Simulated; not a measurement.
# Calculations on C3H10SSi

Part 1: Relaxation

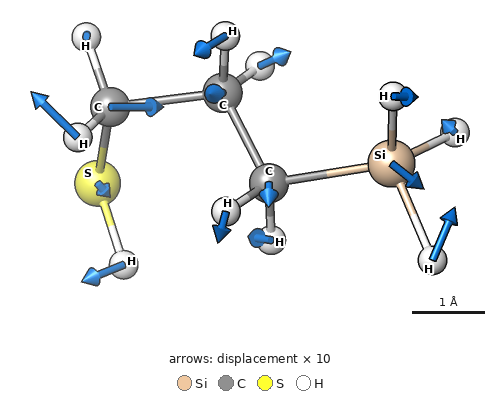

This is a relaxation of C3H10SSi. The starting structure is drawn; blue arrows show the displacements, magnified 10 times. The two geometries are superimposed by the best rigid fit.

Style: ball-and-stick. Shown at a tilt.

The run was meant to prepare an end point of a later path (torsion) calculation, from a guessed geometry; whether the relaxed structure still is that end point isn't judged here.

Computed with an electronic-structure code, RKS PBE0-D4/STO-3G.

Input file:
```yaml
crystal:
  periodic: [false, false, false]
  atoms:
    - { symbol: Si, position_ang: [-1.6391, 0.3574, 1.5753] }
    - { symbol: C, position_ang: [-0.2373, 0.5311, 0.3871] }
    - { symbol: C, position_ang: [0.182, -0.7904, -0.2574] }
    - { symbol: C, position_ang: [1.5543, -0.6657, -1.0991] }
    - { symbol: S, position_ang: [1.2317, 0.2708, -2.6384] }
    - { symbol: H, position_ang: [-2.0179, 1.7588, 2.1074] }
    - { symbol: H, position_ang: [-2.8442, -0.1379, 0.8544] }
    - { symbol: H, position_ang: [-1.303, -0.4873, 2.6805] }
    - { symbol: H, position_ang: [-0.5079, 1.264, -0.353] }
    - { symbol: H, position_ang: [0.61, 0.9765, 0.9587] }
    - { symbol: H, position_ang: [0.4119, -1.5149, 0.5779] }
    - { symbol: H, position_ang: [-0.5806, -1.2172, -0.8223] }
    - { symbol: H, position_ang: [2.2429, -0.1911, -0.5373] }
    - { symbol: H, position_ang: [1.7824, -1.6677, -1.3699] }
    - { symbol: H, position_ang: [1.0928, 1.4627, -2.0345] }
basis:
  gaussian: { orbitals: STO-3G }
hamiltonian:
  xc: pbe0
  dispersion: d4
relax:
  f_tol: 0.015
  max_steps: 40
output:
  orbitals: {}
```

Command:
```bash
dft run input.yaml --threads 1 --pin off --max-ram 2048MiB --backend cpu --events-out ev --progress --plain --runs-dir out
```

Describe the change and its energy.

Answer. The largest moves after the best rigid fit, 0.094 Å, are those of C4 and H13. Largest moves by element: C 0.094 Å, H 0.093 Å, Si 0.062 Å, S 0.031 Å. Some distances before and after: Si1–H6 1.546 → 1.443 Å, C4–H13 1.007 → 1.102 Å, C3–H12 1.041 → 1.101 Å, C3–C4 1.615 → 1.555 Å. Bond angles that change, for instance: H13–C4–H14 116.1° → 106.9°, C3–C4–S5 109.2° → 115.3°, C3–C4–H14 104.0° → 108.3°. Over 6 geometry steps the energy falls by 68.4 kJ/mol. The largest force component goes from 6.5 to 0.0068 eV/Å.

Limits of the set-up: STO-3G is a minimal basis, so the numbers are rough.

Part 2: Relaxation

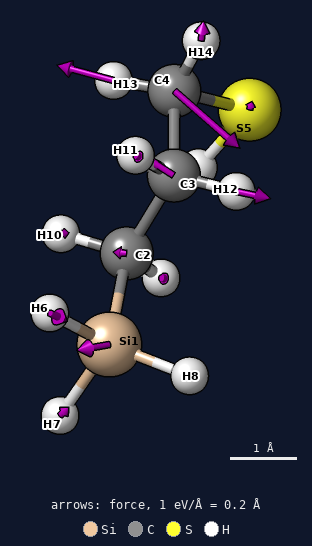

Starting geometry of C$_{3}$H$_{10}$SSi with the computed forces as purple arrows. The picture is a ball-and-stick view, seen from a free direction.

The run was meant to prepare an end point of a later path (torsion) calculation, from a guessed geometry; whether the relaxed structure still is that end point isn't judged here.

Computed with RKS PBE0-D4/STO-3G.

The input:
```yaml
crystal:
  periodic: [false, false, false]
  atoms:
    - { symbol: Si, position_ang: [-1.6391, 0.3574, 1.5753] }
    - { symbol: C, position_ang: [-0.2373, 0.5311, 0.3871] }
    - { symbol: C, position_ang: [1.036, 1.08767, 1.02467] }
    - { symbol: C, position_ang: [2.16676, 1.46202, -0.0655] }
    - { symbol: S, position_ang: [2.88151, -0.08074, -0.74339] }
    - { symbol: H, position_ang: [-2.0179, 1.7588, 2.1074] }
    - { symbol: H, position_ang: [-2.8442, -0.1379, 0.8544] }
    - { symbol: H, position_ang: [-1.303, -0.4873, 2.6805] }
    - { symbol: H, position_ang: [-0.06308, -0.42499, -0.07512] }
    - { symbol: H, position_ang: [-0.59422, 1.20151, -0.4291] }
    - { symbol: H, position_ang: [0.76556, 2.06659, 1.51871] }
    - { symbol: H, position_ang: [1.41001, 0.46831, 1.77256] }
    - { symbol: H, position_ang: [1.74673, 2.00718, -0.80131] }
    - { symbol: H, position_ang: [2.92188, 1.94783, 0.50297] }
    - { symbol: H, position_ang: [1.80204, -0.41087, -1.47166] }
basis:
  gaussian: { orbitals: STO-3G }
hamiltonian:
  xc: pbe0
  dispersion: d4
relax:
  f_tol: 0.015
  max_steps: 40
output:
  orbitals: {}
```

Run as
```bash
dft run input.yaml --threads 1 --pin off --max-ram 2048MiB --backend cpu --events-out ev --progress --plain --runs-dir out
```

Is this structure relaxed? If not, where do the atoms go?

Answer. It isn't relaxed: the largest force vector, on C4, is 6.91 eV/Å. The final displacements follow the starting forces only in part (cosine between the two patterns 0.40). After 6 geometry steps the energy has fallen by 16.3 kcal/mol. The largest force component goes from 5.5 to 0.0054 eV/Å. The largest move after the best rigid fit is that of H13, 0.11 Å. Largest moves by element: H 0.11 Å, C 0.10 Å, S 0.06 Å, Si 0.05 Å. Among the contacts that change: Si1–H6 1.546 → 1.443 Å, C4–H13 1.007 → 1.102 Å, C3–H12 1.041 → 1.101 Å, C3–C4 1.615 → 1.555 Å. Bond angles that change, for instance: H13–C4–H14 116.1° → 106.9°, C3–C4–S5 109.2° → 115.3°, C3–C4–H14 104.0° → 108.3°. Cost: 27 s on 1 thread of Arm Neoverse V1, on a shared host, peak memory 0.13 GiB.

Limits of the set-up: STO-3G is a minimal basis, so the numbers are rough.

Part 3: Path

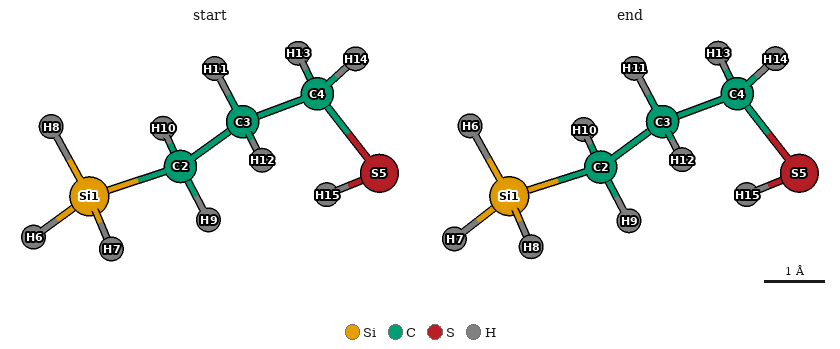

The two relaxed end points of a path for C3H10SSi. Style: ball-and-stick. Shown from a free direction.

The calculation used RKS PBE0-D4/STO-3G.

Run with 5 movable images; climbing image; force threshold 0.05 eV/Å; iteration limit 60.

Start:
```xyz
15

Si   -1.6888    0.3941    1.5716
C    -0.2283    0.5681    0.4081
C     0.2228   -0.7833   -0.1960
C     1.4644   -0.6680   -1.1256
S     1.2097    0.2904   -2.6472
H    -2.0537    1.6829    2.1090
H    -2.8200   -0.1562    0.8649
H    -1.3483   -0.4877    2.6619
H    -0.4913    1.2539   -0.4074
H     0.6178    1.0211    0.9415
H     0.4740   -1.4838    0.6171
H    -0.6074   -1.2325   -0.7633
H     2.3079   -0.2575   -0.5477
H     1.7551   -1.6812   -1.4412
H     1.1642    1.4886   -2.0161
```

End:
```xyz
15

Si   -1.7308    0.3851    1.5271
C    -0.3375    0.5854    0.2879
C     0.3657   -0.7522   -0.0452
C     1.5637   -0.6003   -1.0253
S     1.1339   -0.0295   -2.6951
H    -1.2162   -0.1446    2.7668
H    -2.3540    1.6606    1.7868
H    -2.7240   -0.5249    1.0100
H    -0.7328    1.0214   -0.6386
H     0.4061    1.2929    0.6781
H     0.7452   -1.2097    0.8830
H    -0.3621   -1.4565   -0.4777
H     2.3158    0.0651   -0.5717
H     2.0385   -1.5857   -1.1459
H     0.8664    1.2419   -2.3109
```

### Predict the minimum-energy path and its barrier.

The barrier is about 0.059 eV in both directions, with image 3 at the top; the ends have the same energy. The motion is a rotation about the Si1–C2 bond by about 120°. No bond forms or breaks between the ends. The band converged in 5 iterations, with a climbing image at the top. At the top, the vibrational analysis gives one imaginary mode (126i cm⁻¹), as a transition state must have.

Energies of the converged images:

```csv
image,path (Å),E (eV)
0,0.00,0.000
1,0.72,0.014
2,1.44,0.043
3,2.16,0.059
4,2.87,0.044
5,3.59,0.014
6,4.31,0.000
```

The geometry at the top of the path:

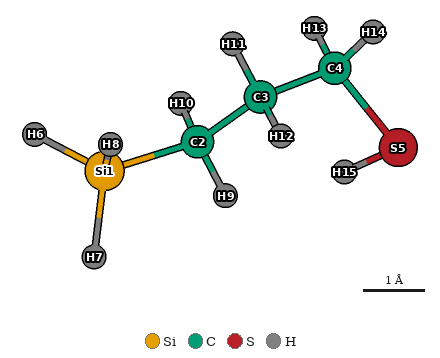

Limits of the set-up: STO-3G is a minimal basis, so the numbers are rough.

The run took 98 s on 1 thread of Arm Neoverse V1, on a shared host, peak memory 0.12 GiB.
